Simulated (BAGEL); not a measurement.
**GeSiNH7 (SMILES [SiH3][NH][GeH3]) at HF/STO-3G (density fitting with cc-pvqz-jkfit)**

Aim: the vertical ionisation energy of GeSiNH7 at HF/STO-3G (density fitting with cc-pvqz-jkfit), from 2 runs. 

Program for the calculation: BAGEL 1.2.2.

4 further runs of the same task are left out: 3 that didn't finish, 1 set aside as unsound or not needed.

## (1) The system as given

GeSiNH7: 10 atoms, total charge 0, spin state singlet. As SMILES, `[SiH3][NH][GeH3]`. The shape is that of a PBE0-D4/def2-TZVP optimisation.

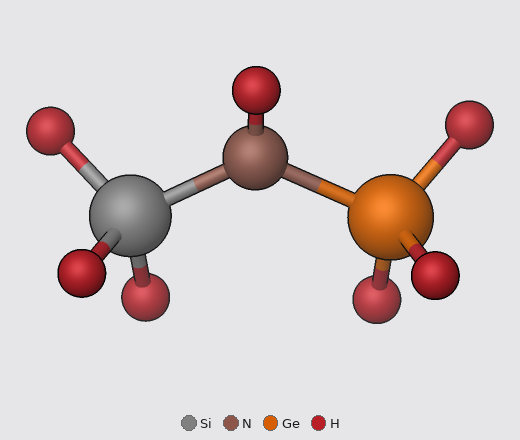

The structure, seen from a chosen angle (silicon grey, nitrogen brown, germanium orange, hydrogen red).

## (2) The energy at HF/STO-3G (density fitting with cc-pvqz-jkfit)

input.json

```json
{ "bagel" : [

{
  "title" : "molecule",
  "basis" : "sto-3g",
  "df_basis" : "cc-pvqz-jkfit",
  "angstrom" : true,
  "geometry" : [
    { "atom" : "Si", "xyz" : [   -1.146800,    0.522200,   -0.945600 ] },
    { "atom" : "N", "xyz" : [    0.461400,    0.319100,   -0.375700 ] },
    { "atom" : "Ge", "xyz" : [    1.020100,   -0.675800,    1.066200 ] },
    { "atom" : "H", "xyz" : [   -1.923700,   -0.668500,   -0.512900 ] },
    { "atom" : "H", "xyz" : [   -1.160200,    0.627200,   -2.430500 ] },
    { "atom" : "H", "xyz" : [   -1.835500,    1.735800,   -0.416100 ] },
    { "atom" : "H", "xyz" : [    1.159100,    0.952900,   -0.736500 ] },
    { "atom" : "H", "xyz" : [   -0.018900,   -1.787400,    1.262400 ] },
    { "atom" : "H", "xyz" : [    1.119900,    0.180400,    2.345600 ] },
    { "atom" : "H", "xyz" : [    2.407800,   -1.257200,    0.745900 ] }
  ]
},
{ "title" : "hf" },
{ "title" : "print", "file" : "orbitals.molden", "orbitals" : true }

]}
```

Launch:

```bash
$ BAGEL_NUM_THREADS=1 BAGEL input.json > input.out
```

Output:

```text
* using 1 threads per process

  ===============================================================
  ===============================================================

  *** Geometry ***

  { "atom" : "Si", "xyz" : [     -2.167138,      0.986815,     -1.786925 ] },
  { "atom" : "N", "xyz" : [      0.871920,      0.603012,     -0.709970 ] },
  { "atom" : "Ge", "xyz" : [      1.927710,     -1.277077,      2.014826 ] },
  { "atom" : "H", "xyz" : [     -3.635266,     -1.263282,     -0.969241 ] },
  { "atom" : "H", "xyz" : [     -2.192460,      1.185236,     -4.592979 ] },
  { "atom" : "H", "xyz" : [     -3.468592,      3.280187,     -0.786315 ] },
  { "atom" : "H", "xyz" : [      2.190382,      1.800720,     -1.391783 ] },
  { "atom" : "H", "xyz" : [     -0.035716,     -3.377696,      2.385590 ] },
  { "atom" : "H", "xyz" : [      2.116304,      0.340907,      4.432542 ] },
  { "atom" : "H", "xyz" : [      4.550083,     -2.375764,      1.409547 ] },

  Number of auxiliary basis functions:      829

  Since a DF basis is specified, we compute 2- and 3-index integrals:
    o Being stored without compression. Storage requirement is 0.010 GB

  Number of basis functions:       39
  Number of electrons      :       60

    * METHOD: MOLECULE                             0.67

  *** RHF ***

  === Nuclear Repulsion ===
   261.2513747906

      * DIIS with orbital gradients will be used.

  === RHF iteration (sto-3g) ===
      0      -2395.15925396          0.00776747           0.08
      1      -2395.19137399          0.00241704           0.07
      2      -2395.19483897          0.00057548           0.08
      3      -2395.19512748          0.00007143           0.07
      4      -2395.19513361          0.00001834           0.07
      5      -2395.19513404          0.00000224           0.07
      6      -2395.19513405          0.00000065           0.07
      7      -2395.19513405          0.00000011           0.07
      8      -2395.19513405          0.00000003           0.08
      9      -2395.19513405          0.00000000           0.07
    * SCF iteration converged.

    * Permanent dipole moment:
           (   -0.168965,    -0.095546,    -0.107521) a.u.

    * METHOD: HF                                   0.91

    * METHOD: PRINT                                0.00

  ===============================================================
```

It took 2.1 s on 1 thread of Intel Xeon Platinum 8375C at 2.90GHz (Ice Lake), shared host; peak memory 0.11 GiB.

## (3) The doublet cation

calc.json

```json
{ "bagel": [

{
  "title": "molecule",
  "basis": "sto-3g",
  "df_basis": "cc-pvqz-jkfit",
  "angstrom": true,
  "geometry": [
    { "atom": "Si", "xyz": [      -1.146800,       0.522200,      -0.945600 ] },
    { "atom": "N", "xyz": [       0.461400,       0.319100,      -0.375700 ] },
    { "atom": "Ge", "xyz": [       1.020100,      -0.675800,       1.066200 ] },
    { "atom": "H", "xyz": [      -1.923700,      -0.668500,      -0.512900 ] },
    { "atom": "H", "xyz": [      -1.160200,       0.627200,      -2.430500 ] },
    { "atom": "H", "xyz": [      -1.835500,       1.735800,      -0.416100 ] },
    { "atom": "H", "xyz": [       1.159100,       0.952900,      -0.736500 ] },
    { "atom": "H", "xyz": [      -0.018900,      -1.787400,       1.262400 ] },
    { "atom": "H", "xyz": [       1.119900,       0.180400,       2.345600 ] },
    { "atom": "H", "xyz": [       2.407800,      -1.257200,       0.745900 ] }
  ]
},

{
  "title": "uhf",
  "charge": 1,
  "nopen": 1
},

{
  "title": "print",
  "file": "orbitals.molden",
  "orbitals": true
}

]}
```

Launch:

```bash
$ BAGEL_NUM_THREADS=1 BAGEL calc.json > calc.out
```

Output:

```text
* using 1 threads per process

  ===============================================================
  ===============================================================

  *** Geometry ***

  { "atom" : "Si", "xyz" : [     -2.167138,      0.986815,     -1.786925 ] },
  { "atom" : "N", "xyz" : [      0.871920,      0.603012,     -0.709970 ] },
  { "atom" : "Ge", "xyz" : [      1.927710,     -1.277077,      2.014826 ] },
  { "atom" : "H", "xyz" : [     -3.635266,     -1.263282,     -0.969241 ] },
  { "atom" : "H", "xyz" : [     -2.192460,      1.185236,     -4.592979 ] },
  { "atom" : "H", "xyz" : [     -3.468592,      3.280187,     -0.786315 ] },
  { "atom" : "H", "xyz" : [      2.190382,      1.800720,     -1.391783 ] },
  { "atom" : "H", "xyz" : [     -0.035716,     -3.377696,      2.385590 ] },
  { "atom" : "H", "xyz" : [      2.116304,      0.340907,      4.432542 ] },
  { "atom" : "H", "xyz" : [      4.550083,     -2.375764,      1.409547 ] },

  Number of auxiliary basis functions:      829

  Since a DF basis is specified, we compute 2- and 3-index integrals:
    o Being stored without compression. Storage requirement is 0.010 GB

  Number of basis functions:       39
  Number of electrons      :       60

    * METHOD: MOLECULE                             0.68

  *** Open-shell HF ***

  === Nuclear Repulsion ===
   261.2513747906

      * DIIS with orbital gradients will be used.

  === UHF iteration (sto-3g) ===
      0      -2394.94996664          0.01555524           0.15
      1      -2395.00534767          0.00539152           0.14
      2      -2395.01399117          0.00250816           0.14
      3      -2395.01593353          0.00105682           0.14
      4      -2395.01654712          0.00013694           0.14
      5      -2395.01658084          0.00004745           0.15
      6      -2395.01659067          0.00001406           0.15
      7      -2395.01659405          0.00000667           0.15
      8      -2395.01659443          0.00000147           0.16
      9      -2395.01659446          0.00000074           0.15
     10      -2395.01659448          0.00000027           0.14
     11      -2395.01659448          0.00000010           0.14
     12      -2395.01659448          0.00000004           0.15
     13      -2395.01659448          0.00000002           0.15
     14      -2395.01659448          0.00000001           0.14
    * SCF iteration converged.

    * S^2 (UHF) is 0.7633

    * Permanent dipole moment:
           (   -0.047218,    -0.888590,     0.805144) a.u.

    * METHOD: UHF                                  2.39

    * METHOD: PRINT                                0.00

  ===============================================================
```

It took 3.6 s on 1 thread of Intel Xeon Platinum 8375C at 2.90GHz (Ice Lake), shared host; peak memory 0.11 GiB.

## (4) What came out

At HF/STO-3G (density fitting with cc-pvqz-jkfit):

| quantity | value |
| --- | --- |
| singlet GeSiNH7: total energy | -2395.19513 Eh |
| singlet GeSiNH7: dipole moment | 0.56 D |
| singlet GeSiNH7: HOMO energy | -7.41 eV |
| singlet GeSiNH7: LUMO energy | 11.67 eV |
| singlet GeSiNH7: HOMO–LUMO gap | 19.08 eV |
| doublet cation: total energy | -2395.01659 Eh |
| doublet cation: ⟨S²⟩ | 0.763 |
| vertical ionisation energy (to the doublet cation) | 4.858 eV |

What this shows: Removing an electron at fixed nuclei costs 4.86 eV (469 kJ/mol). The negative HOMO energy of the first species, 7.41 eV, lies 2.55 eV above that difference. In a minimal basis such a difference can be off by several eV, whatever the method.
